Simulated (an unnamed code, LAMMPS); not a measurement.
# Water on KCl(100), from a frame at 300 K (164 atoms): geometry optimisation, part 3 of 4

Wanted: the relaxed structure of water on KCl(100), from a frame at 300 K (164 atoms) and its electronic structure.

unnamed code; Kohn-Sham DFT, PBE+D3(BJ), PAW (set soft_2), plane waves.

The cell: 16 K, 16 Cl, 44 O and 88 H. The network of contacts between molecules at the start is that of the classical potential that made the cell. The Brillouin zone is sampled at Γ only, in a cell whose shortest periodic width is 13 Å.

So far. Step 4 (Relaxation): The relaxation changed the energy by -46.2 meV/atom, and atoms moved by 0.71 Å r.m.s., 2.1 Å at most.

## (5) Distances and neighbours after relaxation

Bonds before and after, by the cutoffs listed below:

| pair | bonds before | bonds after | mean before (Å) | mean after (Å) | spread before (Å) | spread after (Å) |
| --- | --- | --- | --- | --- | --- | --- |
| H-O | 88 | 88 | 1.000 | 0.993 | 0.000 | 0.008 |
| O-K | 14 | 17 | 2.822 | 2.875 | 0.100 | 0.111 |

Density 1.48 g/cm³, 13.59 Å³ an atom.

Pair distribution functions g(r), in bins of 0.2 Å:

| r (Å) | total | H-H | H-O | H-Cl | H-K | O-O | O-Cl |
| --- | --- | --- | --- | --- | --- | --- | --- |
| 0.90 | 5.00 | 0.00 | 17.35 | 0.00 | 0.00 | 0.00 | 0.00 |
| 1.10 | 1.00 | 0.00 | 3.49 | 0.00 | 0.00 | 0.00 | 0.00 |
| 1.30 | 0.00 | 0.00 | 0.00 | 0.00 | 0.00 | 0.00 | 0.00 |
| 1.50 | 0.97 | 3.38 | 0.00 | 0.00 | 0.00 | 0.00 | 0.00 |
| 1.70 | 1.27 | 0.69 | 3.74 | 0.00 | 0.00 | 0.00 | 0.00 |
| 1.90 | 0.42 | 0.00 | 1.44 | 0.00 | 0.00 | 0.00 | 0.00 |
| 2.10 | 0.89 | 2.62 | 0.15 | 0.83 | 0.00 | 0.00 | 0.00 |
| 2.30 | 0.81 | 2.39 | 0.05 | 1.00 | 0.00 | 0.00 | 0.00 |
| 2.50 | 0.55 | 1.81 | 0.07 | 0.00 | 0.00 | 0.14 | 0.00 |
| 2.70 | 0.80 | 0.72 | 0.12 | 0.00 | 0.00 | 6.97 | 0.00 |
| 2.90 | 0.81 | 0.71 | 1.32 | 0.00 | 0.37 | 1.68 | 0.00 |
| 3.10 | 1.92 | 1.17 | 3.24 | 0.00 | 0.71 | 0.57 | 1.55 |
| 3.30 | 1.26 | 1.34 | 2.25 | 0.28 | 0.69 | 0.75 | 0.23 |
| 3.50 | 1.39 | 1.81 | 1.95 | 0.56 | 1.13 | 1.42 | 0.10 |
| 3.70 | 1.21 | 1.75 | 1.67 | 0.46 | 0.78 | 1.00 | 0.09 |
| 3.90 | 1.18 | 1.67 | 1.19 | 0.54 | 0.88 | 2.00 | 0.65 |
| 4.10 | 1.16 | 1.42 | 1.39 | 0.56 | 0.48 | 1.81 | 1.28 |
| 4.30 | 1.15 | 1.49 | 1.09 | 0.41 | 0.41 | 1.69 | 1.16 |
| 4.50 | 1.25 | 1.30 | 1.28 | 0.96 | 0.49 | 1.22 | 0.69 |
| 4.70 | 1.11 | 1.28 | 1.33 | 0.88 | 0.37 | 1.50 | 0.52 |
| 4.90 | 1.02 | 1.15 | 1.16 | 0.76 | 0.68 | 1.22 | 0.74 |
| 5.10 | 1.04 | 1.15 | 1.23 | 0.95 | 0.68 | 1.33 | 0.39 |
| 5.30 | 1.00 | 1.23 | 1.20 | 0.72 | 0.67 | 0.72 | 0.58 |
| 5.50 | 0.99 | 1.13 | 1.28 | 0.55 | 0.60 | 0.97 | 0.46 |
| 5.70 | 0.97 | 1.09 | 1.19 | 0.54 | 0.84 | 0.87 | 0.66 |
| 5.90 | 0.93 | 1.19 | 0.99 | 0.64 | 0.83 | 1.03 | 0.72 |
| 6.10 | 1.02 | 1.20 | 1.11 | 0.86 | 0.93 | 1.35 | 0.68 |
| 6.30 | 1.06 | 1.03 | 1.20 | 0.83 | 0.62 | 1.23 | 0.70 |

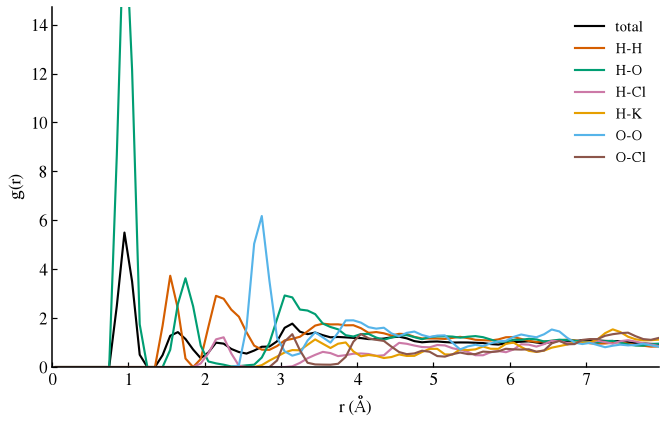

Pair distribution functions, lightly smoothed, with peaks cut at 14.

Bonds by pair of elements; cutoffs follow the first minimum of g(r), held within bounds set by covalent radii, and pairs that aren't listed don't count as bonded:

| pair A-B | cutoff (Å) | bonds | mean length (Å) | spread (Å) | shortest (Å) | B about A | A about B |
| --- | --- | --- | --- | --- | --- | --- | --- |
| H-O | 1.21 | 88 | 0.993 | 0.008 | 0.971 | 1 | 2 |
| O-K | 3.27 | 17 | 2.88 | 0.111 | 2.70 | 0.386 | 1.06 |
| Cl-K | 3.57 | 76 | 3.16 | 0.062 | 3.05 | 4.75 | 4.75 |

The cutoff for Cl-K falls short of the minimum of g(r), so counts run low and odd coordinations can be artefacts.

How many atoms have how many bonded neighbours:

| element | mean | 1 | 2 | 3 | 4 | 5 | 6 |
| --- | --- | --- | --- | --- | --- | --- | --- |
| Cl | 4.75 | 0 | 0 | 0 | 4 | 12 | 0 |
| H | 1 | 88 | 0 | 0 | 0 | 0 | 0 |
| K | 5.81 | 0 | 0 | 0 | 0 | 3 | 13 |
| O | 2.39 | 0 | 27 | 17 | 0 | 0 | 0 |

Bond angles, per cent of each kind in bins of 5°:

| angle (°) | Cl-K-Cl | K-Cl-K | Cl-K-O | H-O-H | H-O-K |
| --- | --- | --- | --- | --- | --- |
| 55–60 | 0.0 | 0.0 | 2.5 | 0.0 | 0.0 |
| 60–65 | 0.0 | 0.0 | 1.3 | 0.0 | 0.0 |
| 65–70 | 0.0 | 0.0 | 0.0 | 0.0 | 0.0 |
| 70–75 | 0.0 | 0.0 | 1.3 | 0.0 | 2.9 |
| 75–80 | 0.0 | 0.0 | 3.8 | 0.0 | 2.9 |
| 80–85 | 3.5 | 2.8 | 12.7 | 0.0 | 5.9 |
| 85–90 | 37.5 | 31.9 | 21.5 | 0.0 | 8.8 |
| 90–95 | 30.6 | 33.3 | 13.9 | 0.0 | 2.9 |
| 95–100 | 5.6 | 6.2 | 11.4 | 4.5 | 0.0 |
| 100–105 | 0.7 | 3.5 | 6.3 | 59.1 | 17.6 |
| 105–110 | 0.0 | 0.0 | 3.8 | 29.5 | 11.8 |
| 110–115 | 0.0 | 0.0 | 2.5 | 6.8 | 5.9 |
| 115–120 | 0.0 | 0.0 | 0.0 | 0.0 | 5.9 |
| 120–125 | 0.0 | 0.0 | 2.5 | 0.0 | 5.9 |
| 125–130 | 0.0 | 0.0 | 0.0 | 0.0 | 17.6 |
| 130–135 | 0.0 | 0.0 | 0.0 | 0.0 | 2.9 |
| 135–140 | 0.0 | 0.0 | 1.3 | 0.0 | 2.9 |
| 140–145 | 0.0 | 0.0 | 0.0 | 0.0 | 5.9 |
| 145–150 | 0.0 | 0.0 | 1.3 | 0.0 | 0.0 |
| 150–155 | 0.7 | 0.0 | 1.3 | 0.0 | 0.0 |
| 155–160 | 0.7 | 0.7 | 0.0 | 0.0 | 0.0 |
| 160–165 | 2.1 | 2.1 | 0.0 | 0.0 | 0.0 |
| 165–170 | 3.5 | 2.1 | 2.5 | 0.0 | 0.0 |
| 170–175 | 8.3 | 9.7 | 7.6 | 0.0 | 0.0 |
| 175–180 | 6.9 | 7.6 | 2.5 | 0.0 | 0.0 |

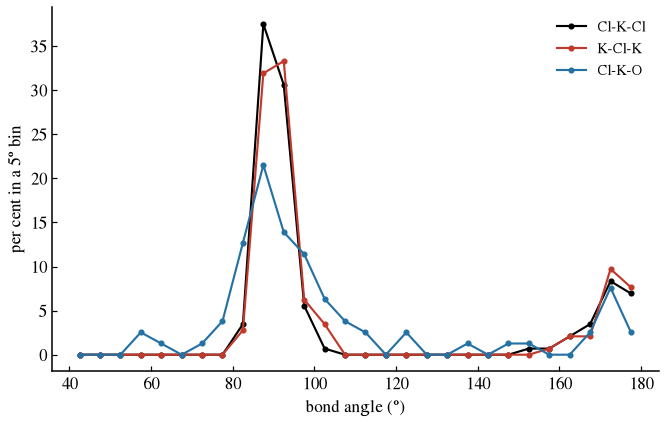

Distributions of the most common bond angles.

Bond angles (no mean is given where the spread exceeds 20°):

| angle | count | mean (°) | spread (°) |
| --- | --- | --- | --- |
| Cl-K-Cl | 144 | - | - |
| K-Cl-K | 144 | - | - |
| Cl-K-O | 79 | - | - |
| H-O-H | 44 | 105 | 2.9 |
| H-O-K | 34 | 110 | 18.9 |

Hydrogen bonds between water molecules (O–O under 3.5 Å, H–O···O angle under 30°):

| hydrogen bonds to other water | molecules |
| --- | --- |
| 0 | 1 |
| 1 | 0 |
| 2 | 2 |
| 3 | 23 |
| 4 | 17 |
| 5 | 1 |

First shells of the ions:

| ion | count | shell | mean number |
| --- | --- | --- | --- |
| K | 16 | water O within 3.6 A | 1.25 |

Bond length by coordination (bonds to H left out):

| element | coordination | atoms | mean bond length (Å) |
| --- | --- | --- | --- |
| Cl | 4 | 4 | 3.13 |
| Cl | 5 | 12 | 3.17 |
| K | 5 | 3 | 3.12 |
| K | 6 | 13 | 3.11 |
| O | 3 | 17 | 2.88 |

The 44 water molecules hold 3.32 hydrogen bonds each to other water on average, with a mean O–O distance of 2.75 Å. Ion shells in this frame: K 1.2 (water O within 3.6 Å).

## (6) Single point at the relaxed geometry

The electronic structure is read at the final geometry, in a run of its own.

File input.yaml:

```yaml
crystal:
  lattice:
    - [12.58, 0.0, 0.0]
    - [0.0, 12.58, 0.0]
    - [0.0, 0.0, 14.08718]
  atoms:
    - { symbol: K, position: [0.98859, 0.00075, 0.9731] }
    - { symbol: Cl, position: [0.22989, 0.99465, 0.01007] }
    - { symbol: K, position: [0.99651, 0.24622, 0.25843] }
    - { symbol: Cl, position: [0.23659, 0.25411, 0.20901] }
    - { symbol: K, position: [0.23675, 0.00374, 0.23613] }
    - { symbol: Cl, position: [0.98616, 0.99338, 0.24474] }
    - { symbol: K, position: [0.22599, 0.24415, 0.98621] }
    - { symbol: Cl, position: [0.97475, 0.24279, 0.99323] }
    - { symbol: K, position: [0.97971, 0.49474, 0.99512] }
    - { symbol: Cl, position: [0.22941, 0.49272, 0.98391] }
    - { symbol: K, position: [0.9961, 0.7552, 0.20051] }
    - { symbol: Cl, position: [0.24231, 0.75119, 0.22074] }
    - { symbol: K, position: [0.23908, 0.50201, 0.24407] }
    - { symbol: Cl, position: [0.99072, 0.49489, 0.21516] }
    - { symbol: K, position: [0.244, 0.74216, 0.00409] }
    - { symbol: Cl, position: [0.99521, 0.74949, 0.9742] }
    - { symbol: K, position: [0.48266, 0.00328, 0.96478] }
    - { symbol: Cl, position: [0.7389, 0.00163, 0.00451] }
    - { symbol: K, position: [0.48139, 0.2522, 0.21281] }
    - { symbol: Cl, position: [0.72882, 0.2527, 0.20295] }
    - { symbol: K, position: [0.7373, 0.00582, 0.22551] }
    - { symbol: Cl, position: [0.48396, 0.00362, 0.22324] }
    - { symbol: K, position: [0.72992, 0.25724, 0.98423] }
    - { symbol: Cl, position: [0.47789, 0.25244, 0.98296] }
    - { symbol: K, position: [0.47597, 0.50488, 0.99083] }
    - { symbol: Cl, position: [0.72761, 0.50324, 0.98798] }
    - { symbol: K, position: [0.48934, 0.75602, 0.22936] }
    - { symbol: Cl, position: [0.74417, 0.75206, 0.21332] }
    - { symbol: K, position: [0.74156, 0.50355, 0.2113] }
    - { symbol: Cl, position: [0.49021, 0.50906, 0.21351] }
    - { symbol: K, position: [0.74322, 0.75365, 0.98893] }
    - { symbol: Cl, position: [0.49509, 0.75343, 0.98972] }
    [... 126 atom lines left out ...]
    - { symbol: O, position: [0.82974, 0.44777, 0.64588] }
    - { symbol: H, position: [0.76023, 0.43552, 0.61411] }
    - { symbol: H, position: [0.8886, 0.41206, 0.61064] }
    - { symbol: O, position: [0.23172, 0.96253, 0.48768] }
    - { symbol: H, position: [0.15496, 0.9527, 0.47345] }
    - { symbol: H, position: [0.25729, 0.88837, 0.49326] }
kpoints:
  mp_grid: { grid: [1, 1, 1] }
hamiltonian:
  xc: pbe
  dispersion: d3bj
scf:
  occupations: { method: fixed }
output:
  forces: true
  stress: true
  populations: true
  dos:
    method: { smearing: { sigma: 0.15 } }
    de: 0.1
    projected:
      site_lists:
        Cl: [Cl]
        H: [H]
        K: [K]
        O: [O]
        solid: [0, 1, 2, 3, 4, 5, 6, 7, 8, 9, 10, 11, 12, 13, 14, 15, 16, 17, 18, 19, 20, 21, 22, 23, 24, 25, 26, 27, 28, 29, 30, 31]
  eigenvalues: true
  write_density: true
  write_potential: true
  volumetric_format: npy
  elf: true
```

The run is started by

```sh
> dft run input.yaml --threads 4 --pin off --max-ram 8192MiB --backend cpu --events-out ev --progress --plain --runs-dir out
```

Numbers of over 12 decimals in the logs are rounded to 6 here.

The log of the run:

```text
[...]
Crystal: 164 atoms, lattice volume = 2229.386 Å³
Basis set: ecut = 420 eV, 43611 PW (Γ), exchange–correlation on 180×180×192 points (8 copies of the dense FFT grid, shifted against one another)
Bands: 468, of which v1, the nominal top of the filled ones, is band 304 counted from 1 (303 counted from 0)
Symmetry: 1 space group operations
[...]
k-points: 1
[...]
SCF iter   1: F=—  HF=-68337.963877 eV  |F-HF|=—  |Δ(HF+E_count)|=         —  Δρ=2.03e-3  dr2=1.82e-1  ethr=1.77e-3  ⟨swp⟩=5.0  Hψ=1676  notcnv=0  defer=161
[...]
SCF iter   9: F=-68337.819204 eV  HF=-68337.819204 eV  |F-HF|=1.29e-8  |Δ(HF+E_count)|=   3.22e-8  Δρ=1.44e-6  dr2=3.49e-8  ethr=1.64e-11  ⟨swp⟩=26.0  Hψ=5048  notcnv=0
SCF 1 converged in 9 iterations: F = -68337.819204 eV  dr2 = 3.49e-8
[...]
WARN: The input density's exchange-correlation potential varies sharply where the density is thin. Do not read a vacuum level from v_tot or v_xc, or from such a field of the output density. On a cell that repeats whose density bears no net charge and no dipole along the vacuum's axis use v_es (v_loc + v_h of the components); [...]
SCF converged after 9 iterations
Free energy (F): -68337.819204 eV
[...]
Internal energy: -68337.819204 eV  (E = F + TS)
E sigma→0 (E₀):  -68337.819204 eV
Fermi energy:    -0.544995 eV
[...]
--- Forces (eV/Å), atoms counted from 1 ---
  atom   1  K     -0.00047292    -0.00460372    -0.00206813
  atom   2  Cl    -0.00222327    -0.00003821    -0.00189778
  atom   3  K     -0.00161324     0.00089528    -0.00439813
  atom   4  Cl    -0.00175252    -0.00258072    -0.00010317
  atom   5  K     -0.00096178    -0.00051630     0.00182622
  atom   6  Cl    -0.00058229     0.00152842    -0.00194394
  atom   7  K      0.00088684     0.00025622     0.00083765
  atom   8  Cl    -0.00038727     0.00077575     0.00207958
  atom   9  K      0.00270456     0.00009284     0.00188586
  atom  10  Cl    -0.00073330    -0.00162781    -0.00133118
  atom  11  K      0.00066983    -0.00259866    -0.00006173
  atom  12  Cl     0.00236154     0.00241249    -0.00153716
  atom  13  K      0.00256310    -0.00133546     0.00015370
  atom  14  Cl    -0.00339633    -0.00199605    -0.00021371
[...]
atom 163  H     -0.00215075    -0.00143761    -0.00136198
  atom 164  H     -0.00111816    -0.00148681    -0.00175218
  max |Σ_I F_I| component: 5.03e-5 eV/Å
--- Stress (GPa, compression-positive) ---
       -0.149511      -0.015468      -0.120200
       -0.015468       0.022426      -0.036827
       -0.120200      -0.036827      -0.624436
  P = ⅓ Tr σ = -0.2505 GPa (-2.505 kbar)
--- Band table (eV) ---
[...]
--- Löwdin populations: 164 sites ---
  site symbol       q [e]
     0      K      8.2057
     1     Cl      7.6764
     2      K      8.2054
[...]
163      H      0.6101
  spilling = 0.007504 (of n_electrons = 608.000000)
```

Wall time 47 s (4 threads of Arm Neoverse V2, shared host); peak memory 3.1 GiB; 3.1 min of CPU time.

The program notes that the exchange-correlation potential is rough where the density is thin.

The run gave:

```yaml
free_energy: -68337.8192 eV
free_energy_per_atom: -416.6940 eV/atom
scf_cycles: 9
pressure: -0.2505 GPa
r_m_s_force_component: 0.00424 eV/Å
longest_force: 0.0313 eV/Å
fermi_energy: -0.545 eV
spacing_of_highest_filled_and_lowest_empty_level: 4.551 eV
spilling_of_the_projection: 0.007504
```

Löwdin charges by element (they lack the spilled electrons, 0.028 e an atom on average):

| element | coordination | atoms | mean charge (e) | spread | least | most |
| --- | --- | --- | --- | --- | --- | --- |
| Cl | all | 16 | -0.689 | 0.0181 | -0.733 | -0.667 |
| H | all | 88 | 0.381 | 0.009 | 0.347 | 0.396 |
| K | all | 16 | 0.787 | 0.0048 | 0.782 | 0.795 |
| O | all | 44 | -0.693 | 0.0178 | -0.733 | -0.654 |

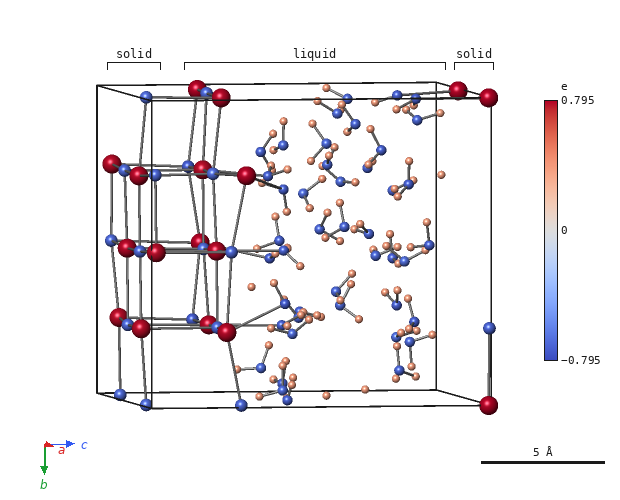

Atoms coloured by Löwdin charge. Bonds to atoms that aren't drawn are left out. Some periodic images of atoms are drawn too.

By region:

| region | atoms | mean length of the force (eV/Å) |
| --- | --- | --- |
| solid | 32 | 0.003 |
| liquid | 132 | 0.006 |

Density of states as counts of states in windows of 1 eV (from the Fermi level), total and the larger projections:

| from (eV) | to (eV) | total | O p | solid | Cl p | H s | Cl s | K p |
| --- | --- | --- | --- | --- | --- | --- | --- | --- |
| -18 | -17 | 0.5 | 0.0 | 0.0 | 0.0 | 0.1 | 0.0 | 0.0 |
| -17 | -13 | 0.0 | 0.0 | 0.0 | 0.0 | 0.0 | 0.0 | 0.0 |
| -13 | -12 | 29.4 | 0.0 | 29.0 | 0.0 | 0.3 | 25.5 | 2.3 |
| -12 | -11 | 22.2 | 0.0 | 22.1 | 0.1 | 0.0 | 2.4 | 19.5 |
| -11 | -10 | 76.4 | 0.1 | 76.2 | 0.3 | 0.0 | 2.5 | 73.4 |
| -10 | -9 | 0.0 | 0.0 | 0.0 | 0.0 | 0.0 | 0.0 | 0.0 |
| -9 | -8 | 0.1 | 0.0 | 0.0 | 0.0 | 0.0 | 0.0 | 0.0 |
| -8 | -7 | 24.6 | 16.9 | 0.1 | 0.1 | 7.1 | 0.0 | 0.0 |
| -7 | -6 | 62.9 | 43.7 | 0.3 | 0.2 | 17.9 | 0.1 | 0.0 |
| -6 | -5 | 0.6 | 0.4 | 0.0 | 0.0 | 0.2 | 0.0 | 0.0 |
| -5 | -4 | 26.7 | 20.3 | 0.3 | 0.2 | 3.0 | 0.0 | 0.0 |
| -4 | -3 | 35.6 | 28.7 | 0.4 | 0.3 | 2.5 | 0.0 | 0.0 |
| -3 | -2 | 25.4 | 21.8 | 0.3 | 0.2 | 0.9 | 0.0 | 0.0 |
| -2 | -1 | 75.0 | 68.2 | 5.6 | 4.8 | 0.3 | 0.0 | 0.1 |
| -1 | 0 | 106.2 | 19.9 | 85.0 | 83.4 | 0.4 | 0.0 | 0.4 |
| 0 | 1 | 2.9 | 0.0 | 2.9 | 2.8 | 0.0 | 0.0 | 0.0 |
| 1 | 4 | 0.0 | 0.0 | 0.0 | 0.0 | 0.0 | 0.0 | 0.0 |
| 4 | 5 | 2.0 | 0.0 | 0.6 | 0.0 | 0.8 | 0.1 | 0.0 |

With fixed occupations the program's Fermi level is the highest filled level; weight inside the gap is the broadening of levels at its edges.

Between -26 and -18 eV lie 87 more states.

The stored curve holds about 576 of the 608 electrons; the rest, give or take the few that broadening carries across the Fermi level, lie in deeper levels below its range.

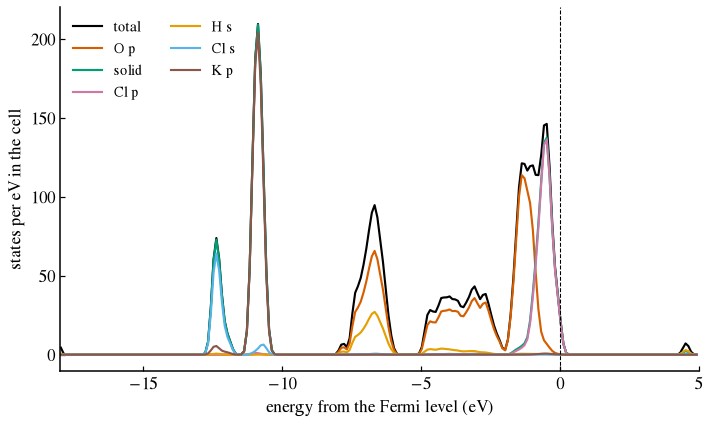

Total and projected density of states, with the broadening of the input.

The levels nearest the highest filled one (over half full), pooled over k-points and spins:

| level less the highest filled one (eV) | occupation |
| --- | --- |
| -0.224 | 2 |
| -0.192 | 2 |
| -0.126 | 2 |
| -0.0847 | 2 |
| -0.0469 | 2 |
| 0 | 2 |
| 4.55 | 0 |
| 5.75 | 0 |
| 5.78 | 0 |
| 5.86 | 0 |
| 5.93 | 0 |
| 5.93 | 0 |

Planar average of the electrostatic potential energy along the normal, with the Fermi level as zero, after a running mean with a triangular window 4 Å wide at its base:

| height (Å) | potential energy (eV) |
| --- | --- |
| 0.0 | 0.38 |
| 0.6 | 1.48 |
| 1.2 | 2.62 |
| 1.6 | 2.80 |
| 2.2 | 1.99 |
| 2.8 | 0.75 |
| 3.4 | 0.53 |
| 4.0 | 1.51 |
| 4.4 | 2.38 |
| 5.0 | 3.02 |
| 5.6 | 2.84 |
| 6.2 | 2.27 |
| 6.8 | 2.00 |
| 7.2 | 2.04 |
| 7.8 | 2.24 |
| 8.4 | 2.58 |
| 9.0 | 2.84 |
| 9.5 | 2.73 |
| 10.0 | 2.47 |
| 10.6 | 2.00 |
| 11.2 | 1.95 |
| 11.7 | 2.37 |
| 12.3 | 2.34 |
| 12.8 | 1.86 |
| 13.4 | 0.82 |
| 13.9 | 0.29 |

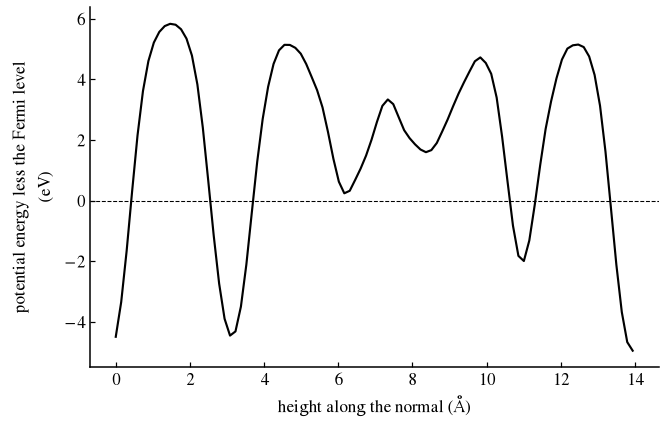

Planar average of the electrostatic potential energy; the dashed line is the Fermi level.

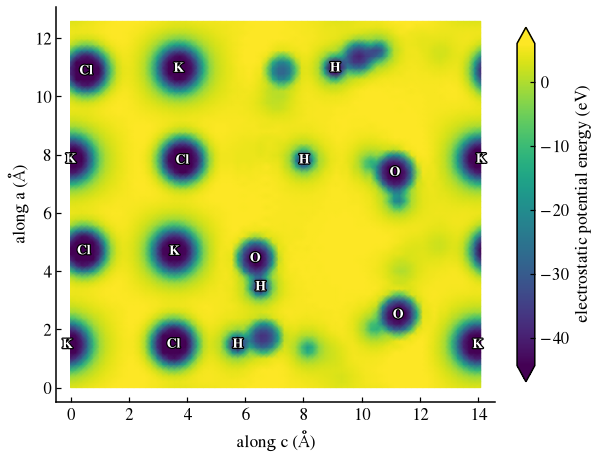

Electrostatic potential energy in the ca plane at fractional y = 0.003, with atoms of K and Cl and O and H within 0.2 Å of it. With pseudopotentials it is smooth inside the atoms' cores, unlike the true potential. The map starts off the cell's origin, so that atoms lie inside it.

(Part 3 of 4 ends here.)

[Logs are printed without paths, hosts, clocks, repeated set-up lines and the standing remarks that a program may print on its own settings, such as how far it seeks lower states.]

[Hosts, paths, dates, database ids (printed as entryN), source tags and the programs' standing remarks are cut or masked in the printed files.]
